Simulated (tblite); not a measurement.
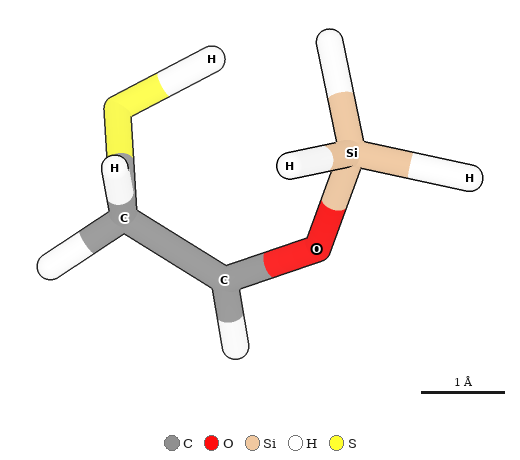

Figure 1. The input geometry (stick view, seen at a tilt).

C$_{2}$H$_{7}$OSSi: molecular dynamics

- system: C$_{2}$H$_{7}$OSSi, multiplicity 2
- method: GFN2-xTB Langevin dynamics, gas phase (tblite 0.8.0)

The input:
```
{"job": {"kind": "md", "xc": "GFN2-xTB", "basis": "xTB", "temperature": 300.0, "steps": 4000}, "charge": 0, "multiplicity": 2, "parts": [{"atoms": "0-8", "charge": 0, "multiplicity": 2}, {"atoms": "9-11", "charge": 0, "multiplicity": 1}]}
C      0.224665    -1.893137     0.600295
C     -0.012149    -1.497200    -0.752923
O     -0.577642    -0.340329    -1.087607
Si    -0.987459     1.035994    -0.308820
H      0.381467    -1.060285     1.279930
H      0.986471    -2.658716     0.703102
H     -1.538643     1.770400    -1.432354
H     -1.962925     0.758221     0.750222
H      0.194188     1.653205     0.297665
S     -1.318455    -2.816723     1.352131
H     -2.170102    -1.823483     1.114515
H      0.036926    -2.213214    -1.559816
```

The first line tells a small driver script what to run in tblite; the rest is the geometry in Å.

Machine: 1 CPU thread, shared host.

Command:
```bash
OMP_NUM_THREADS=1 python <driver script> task.json out
```

The program's output:
```
t/fs     T/K      E/eV
    0.0   398.1   -459.25859
   75.0   230.7   -458.96021
  150.0   199.5   -459.01303
  225.0   225.5   -459.02781
  300.0   292.1   -458.96869
  375.0   322.2   -458.99936
  450.0   270.7   -458.89155
  525.0   231.4   -458.99360
  600.0   207.2   -458.79414
  675.0   372.2   -458.89434
  750.0   236.7   -458.81805
  825.0   313.7   -458.64388
  900.0   285.3   -458.94375
  975.0   352.4   -458.86951
 1050.0   281.6   -458.71373
 1125.0   358.8   -458.81033
 1200.0   300.6   -458.90383
 1275.0   427.3   -459.04264
 1350.0   321.5   -459.00387
 1425.0   315.1   -458.85385
 1500.0   365.0   -458.76575
 1575.0   447.4   -458.89373
 1650.0   382.4   -458.82181
 1725.0   392.6   -458.80620
 1800.0   244.8   -458.69845
 1875.0   286.2   -458.67522
 1950.0   255.4   -458.72739
```

Trajectory as extended XYZ (Å, eV, eV/Å), 9 of the 27 frames kept, from step=0 to step=3900:
```
12
Properties=species:S:1:pos:R:3:forces:R:3 step=0 time_fs=0.0 energy=-459.25859 temperature=398.1
C     0.7866   -1.1360    0.5206   -0.0010   0.0010   0.0000
C     0.5498   -0.7401   -0.8326    0.0000   0.0000   0.0000
O    -0.0157    0.4168   -1.1673    0.0000   0.0000   0.0000
Si   -0.4255    1.7931   -0.3885    0.0020   0.0010   0.0000
H     0.9434   -0.3032    1.2002    0.0000   0.0000  -0.0010
H     1.5484   -1.9016    0.6234    0.0010  -0.0010   0.0000
H    -0.9767    2.5275   -1.5120    0.0000   0.0000   0.0000
H    -1.4010    1.5153    0.6705   -0.0010   0.0000   0.0010
H     0.7562    2.4103    0.2180   -0.0010   0.0000   0.0000
S    -0.7565   -2.0596    1.2724    0.0000  -0.0010   0.0000
H    -1.6081   -1.0664    1.0348    0.0000   0.0010   0.0000
H     0.5989   -1.4561   -1.6395    0.0000   0.0000   0.0010
12
Properties=species:S:1:pos:R:3:forces:R:3 step=450 time_fs=225.0 energy=-459.02781 temperature=225.5
C     0.4722   -1.3575    0.4287    0.1640   0.2440   0.0240
C     0.1019   -0.9930   -0.9228    0.5860   1.2670   1.0910
O    -0.0942    0.3160   -1.2000   -0.4720  -0.1510   0.0830
Si   -0.5889    1.6744   -0.3999    0.4470   0.3130  -0.2280
H     0.8980   -0.5223    1.0205   -0.4960  -0.3200  -0.4140
H     1.1683   -2.1869    0.5231   -0.4570  -0.3180  -0.0830
H    -0.7848    2.6474   -1.5012    0.1790  -0.4740   0.2950
H    -1.8744    1.4743    0.2956    0.2180  -0.0820  -0.0150
H     0.4716    2.1466    0.5640   -0.5210  -0.3150  -0.4080
S    -1.1911   -1.8609    1.3643    0.7950  -0.1660  -0.1490
H    -1.6323   -0.6460    1.1377   -0.3630   0.2580   0.0840
H    -0.1995   -1.6869   -1.6700   -0.0810  -0.2570  -0.2800
12
Properties=species:S:1:pos:R:3:forces:R:3 step=900 time_fs=450.0 energy=-458.89155 temperature=270.7
C     0.1613   -1.5694    0.3117   -1.0160  -0.7890  -2.2440
C    -0.0438   -1.1163   -1.0860   -0.1550   0.3810   1.6870
O    -0.5519    0.0900   -1.4790    1.0710  -0.7230   1.0740
Si   -0.1451    1.5603   -0.8183   -0.6800  -0.0560  -0.6570
H     0.3981   -0.8089    0.9825    0.5010   1.1270   0.9100
H     0.7506   -2.4946    0.4485   -0.3010   0.7010  -0.3840
H    -0.8192    2.3982   -1.8117    0.2610  -0.1000   0.0160
H    -0.7886    1.7801    0.4478   -0.2100  -0.0440   0.5520
H     1.2869    1.6611   -0.6210    0.2380  -0.0100  -0.1220
S    -1.5955   -2.1328    1.1558    0.2540   0.1780  -0.8520
H    -2.2367   -2.1017   -0.0308    0.0770  -0.0670   0.4600
H     0.0743   -1.7845   -1.8977   -0.0400  -0.5980  -0.4410
12
Properties=species:S:1:pos:R:3:forces:R:3 step=1500 time_fs=750.0 energy=-458.81805 temperature=236.7
C    -0.1724   -1.2476    0.5025   -0.6880   1.5560  -0.9320
C     0.0777   -0.8778   -0.8616   -0.5220   1.3260   0.6440
O    -0.2419    0.3550   -1.2717    0.0560   0.7090   0.0740
Si   -0.5037    1.9405   -0.8750    0.9680  -0.7250   1.0210
H    -0.0529   -0.3653    1.1336    0.1330  -0.2040   0.1640
H     0.3591   -2.0861    0.8145    0.4870  -1.3370   0.6100
H     0.0671    2.5760   -2.0011    0.5170   0.4000  -0.8620
H    -1.8990    2.1978   -0.8680   -0.8830  -0.0480   0.2510
H     0.2131    2.4925    0.3653   -0.5200  -0.6080  -0.6590
S    -2.1001   -1.4923    0.8955   -0.0140  -0.9280  -1.0240
H    -2.4082   -2.3563   -0.1654    0.3560   0.7520   0.9310
H     0.4650   -1.4359   -1.6720    0.1100  -0.8920  -0.2180
12
Properties=species:S:1:pos:R:3:forces:R:3 step=1950 time_fs=975.0 energy=-458.86951 temperature=352.4
C    -0.0219   -1.0144   -0.0737   -0.4680   1.5630   0.3780
C    -0.0405   -0.4800   -1.3900    0.4500  -1.4630  -0.8110
O    -0.2458    0.7520   -1.7382    0.0240   0.7290  -0.4370
Si   -0.5466    2.1591   -1.0088   -0.3600   1.1180   0.6600
H     0.3764   -0.3770    0.7172    0.0020  -0.0010  -0.1880
H     0.4248   -1.9472   -0.1345    0.6100  -1.7940   0.4290
H     0.2754    3.0999   -1.8701   -0.5310  -0.6060   0.6050
H    -2.0416    2.3931   -1.0637    0.8110  -0.1050  -0.0300
H    -0.1720    2.1300    0.4772   -0.1150   0.0910  -1.0020
S    -1.8631   -1.2527    0.4580   -0.4510  -0.2300   0.3320
H    -1.6538   -1.9381    1.5851    0.0820   0.0370  -0.0670
H    -0.0589   -1.2370   -2.1916   -0.0540   0.6590   0.1300
12
Properties=species:S:1:pos:R:3:forces:R:3 step=2400 time_fs=1200.0 energy=-458.90383 temperature=300.6
C    -0.0210   -1.2310   -0.8170    0.5300  -0.7290   0.9280
C    -0.1253   -0.4246   -1.9524   -0.0150  -0.8760   0.9930
O    -0.3452    0.8563   -1.9586   -0.2160   1.3080   0.1010
Si   -0.1213    2.0701   -0.8622    0.4390  -0.3750   0.0940
H     0.4914   -0.8746    0.0701    0.0910   0.5460  -0.2130
H     0.2851   -2.2821   -0.9415   -0.4980   0.5330  -0.3670
H    -0.3427    3.2555   -1.6960   -0.1900  -0.2860   0.2160
H    -0.9338    1.8188    0.3713    0.3020   0.2640  -0.5450
H     1.3346    1.9110   -0.6009   -0.3150   0.2250   0.2580
S    -1.7832   -1.4660    0.3525   -0.0740  -0.5650  -0.7580
H    -1.5738   -0.4433    1.1369    0.1490   0.4470   0.2770
H    -0.1756   -0.8701   -2.9054   -0.2020  -0.4930  -0.9840
12
Properties=species:S:1:pos:R:3:forces:R:3 step=3000 time_fs=1500.0 energy=-458.76575 temperature=365.0
C     0.0750   -1.6701   -1.3461    0.2220   0.0320   0.4390
C    -0.4001   -0.6394   -2.2347    0.1480  -1.3030  -0.2780
O    -0.0795    0.6030   -2.0666    0.1170   0.9510  -0.3880
Si    0.5305    1.7227   -1.1206    0.2350   2.1090   0.3180
H     0.9933   -1.4325   -0.7452   -0.8680   0.0640  -0.6770
H     0.1906   -2.6910   -1.7491   -0.5760   0.5100   0.2470
H     1.4961    2.5715   -1.8759   -0.3320  -0.4190  -0.1610
H    -0.6191    2.6450   -0.7973    0.4600  -0.6390  -0.0240
H     1.3412    1.3121   -0.0047   -0.0560  -0.4130   0.4530
S    -1.3157   -1.6096    0.0501    0.1770  -0.4490   0.4020
H    -2.4032   -1.3689   -0.6958    0.3200  -0.1170  -0.1150
H    -1.3479   -0.7534   -2.7516    0.1540  -0.3270  -0.2170
12
Properties=species:S:1:pos:R:3:forces:R:3 step=3450 time_fs=1725.0 energy=-458.80620 temperature=392.6
C     0.3717   -1.6223   -1.7373   -0.3270  -1.8180  -0.7260
C    -0.1755   -0.6822   -2.5548   -0.9110   0.1970   0.0400
O    -0.2435    0.6116   -2.3056    0.1600   0.2480  -0.0930
Si    0.2034    1.8342   -1.2546   -2.1230  -1.3270  -0.2440
H     1.1542   -1.3654   -1.0670    0.1860   0.0590   0.5090
H     0.3428   -2.6821   -2.1259    0.3290   1.3740   0.5020
H     1.4759    1.5221   -0.7902    1.5400  -0.3440   0.9190
H     0.3092    2.8264   -2.2482   -0.0700   1.0430  -0.6720
H    -0.9201    1.9271   -0.2684    0.6350   0.0140  -0.3930
S    -1.2607   -2.1677   -0.1473    0.3180   0.5120  -0.0450
H    -1.3777   -3.3692   -0.6551   -0.0770  -0.3500  -0.1230
H    -0.8336   -1.0217   -3.3759    0.3390   0.3910   0.3260
12
Properties=species:S:1:pos:R:3:forces:R:3 step=3900 time_fs=1950.0 energy=-458.72739 temperature=255.4
C     0.3797   -1.3732   -1.9032    0.2110   0.9370   1.8700
C    -0.1553   -0.4790   -2.7234   -0.5400  -1.3250  -1.7350
O    -0.6466    0.7148   -2.5423    0.3340  -0.0910  -0.1720
Si   -0.3312    1.8714   -1.4704   -0.2680   0.8880   0.6520
H     0.6611   -1.2216   -0.8503   -0.1190   0.3950  -0.7540
H     0.6398   -2.3116   -2.2626    0.2870  -1.2680  -0.5820
H     1.0593    2.3233   -1.3706    0.0390  -0.0760  -0.3130
H    -1.2722    2.7838   -2.1179    0.1610   0.1530   0.2780
H    -0.6186    1.4595   -0.1013   -0.1980  -0.0500   0.0690
S    -1.7095   -1.9933   -0.2401    0.0060  -0.0410  -0.0130
H    -0.8956   -2.2138    0.7927   -0.0620  -0.0020  -0.0530
H    -0.3499   -0.8566   -3.7667    0.1480   0.4800   0.7520
```

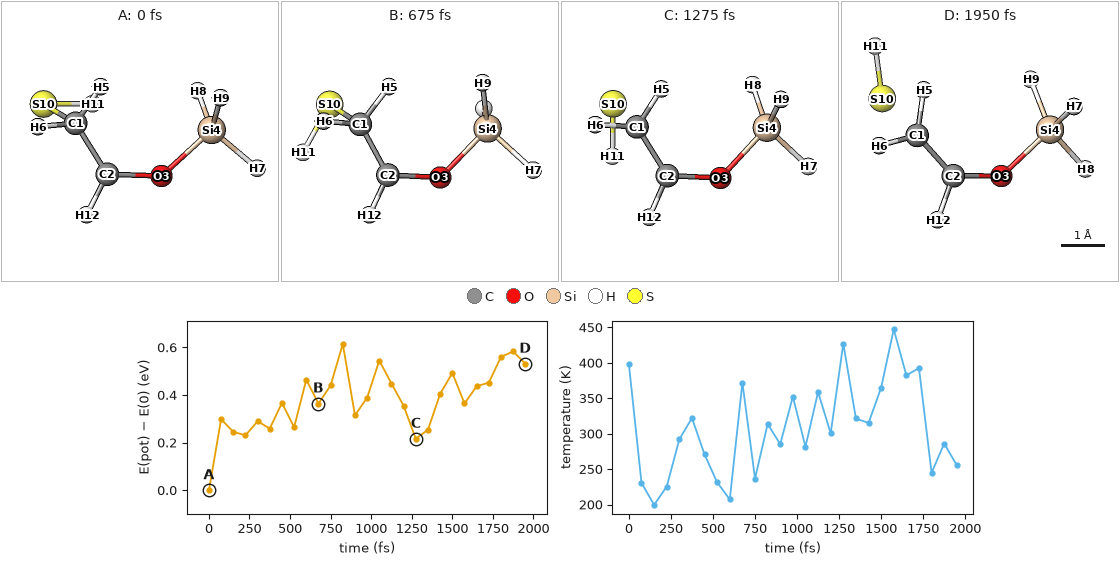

Figure 2. Frames of the molecular dynamics (ball-and-stick, seen at a tilt) above the curves, on which the letters mark them. The trajectory kept here has 27 frames over 1950 fs. The temperature starts at 398 K, ranges from 200 to 447 K and averages 338 K over the second half. The potential energy ends 0.531 eV above its first value. After an unweighted best fit of the last frame on the first, the root-mean-square displacement is 1.25 Å, and H8 has moved furthest (2.37 Å).

Key numbers:

| quantity | value |
| --- | --- |
| outcome | finished |
| mean temperature over the second half | 338 K |
| trajectory | 27 frames kept, 1950 fs |
| wall time | 37 s |
| peak memory | 0.26 GiB |

Hardware used: one thread of Arm Neoverse N1. The machine was shared with other jobs.
